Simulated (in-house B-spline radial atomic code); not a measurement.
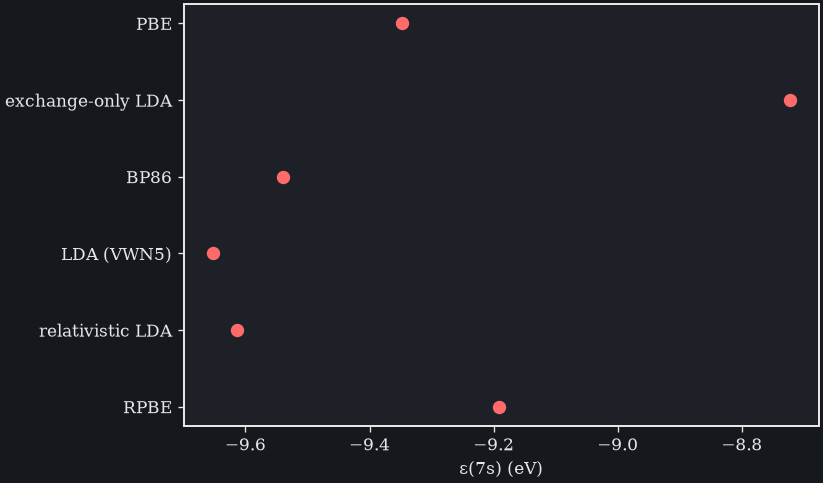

The californium ion Cf⁺; electrons: [Rn] 5f10 7s1 (open shells shared over both j by 2j + 1). All runs are Dirac and spherical, computed with an in-house B-spline radial code. The plot shows the eigenvalue (eV) of the 7s orbital by 6 methods.

Q: Rank the methods.

A: The deepest is LDA (VWN5) (−9.653) and the shallowest exchange-only LDA (−8.723), a spread of 0.930 eV. In order (eV): LDA (VWN5) (−9.653), relativistic LDA (−9.614), BP86 (−9.540), PBE (−9.347), RPBE (−9.192), exchange-only LDA (−8.723).

Time and hardware: 6 timed runs behind this took 5.3 to 8.2 s of wall time each (median 6.2 s), on one thread (processor not recorded).
